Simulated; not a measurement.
**HfSi+ (quartet): trial inputs and their diagnosis**

1 input is run for HfSi+ (quartet) as typed; the log has to tell whether the result can be used and what must change.

Program: an electronic-structure code, Gaussian basis. Level of theory: the settings change from run to run. These are calculated values, not measurements.

25 further runs of the same task are left out: 11 for a known fault of the program, 7 that didn't finish, 7 set aside as unsound or not needed. Runs told in other sessions of the task aren't counted.

### 1 The geometry

The geometry is a PBE0/def2-TZVP stationary point (not a proven minimum) of the parent state, kept for this charge and spin. No spin-orbit coupling is included. Elements past krypton take def2 core potentials.

2 atoms, charge 1, spin multiplicity 4.

Atoms are counted from 1 here; the program's logs count them from 0.

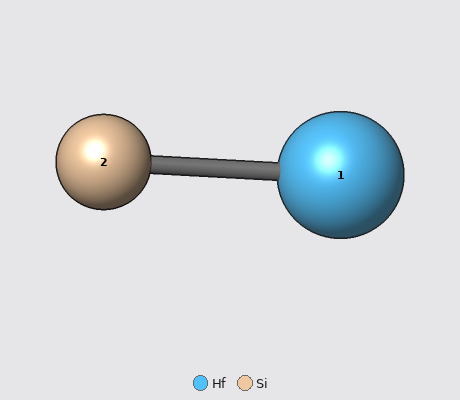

The geometry (hafnium blue, silicon light orange); atoms are numbered from 1 in the order of the file.

### 2 Input 1

File in.yaml:

```yaml
crystal:
  periodic: [false, false, false]
  atoms:
    - {symbol: Hf, position_ang: [0.000000, 0.000000, 0.000000]}
    - {symbol: Si, position_ang: [0.000000, 0.000000, 2.547000]}
basis:
  gaussian: {orbitals: def2-SVP, point_charges: [{charge: -1.00, position_ang: [2.658, -0.750, -0.074]}]}
total_charge: 1
magnetization: {spin_polarized: false, initial_magnetization: 3}
correlation: {active_space: {ras: {orbitals: [11, 3, 36], electrons: 25, max_holes: 2, max_particles: 2}, fixed_orbitals: true}}
scf: {max_iter: 3}
```

Started as:

```console
dft run in.yaml --threads 1 --pin off --events-out ev --progress --plain --max-ram 2393MiB
```

The log of the run:

```text
Error: invalid value for `basis.gaussian`: such a run doesn't read scf.max_iter; remove what it names
```

It took 0.03 s on 1 thread of Arm Neoverse V1, shared host.

What is wrong: The run was refused. The input holds a key that the program doesn't read here. Fix: remove it or spell it as the reference does.

### 3 How the runs ended

| input | level | ended | cause | time |
| --- | --- | --- | --- | --- |
| 1 | CISD/def2-SVP | refused | the input holds a key that the program doesn't read here | 0.03 s |

1 refused.
